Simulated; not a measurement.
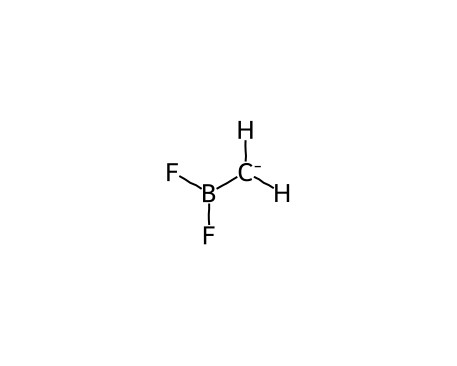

(Drawn from a calculation with the program.)

Charge −1, singlet.

### Write the SMILES.

[CH2-]B(F)F

### What is the molecular formula?

CH2BF2, charge -1.

### An optimisation with PBE0-D4/def2-TZVPD gave a structure of which point group?

C2v.

Timing: a run of the PBE0-D4/def2-TZVPD relaxation behind this (6 atoms in its input) took 17 s of wall time on 2 threads of Arm Neoverse V2. The host was shared, and the program was a development build.
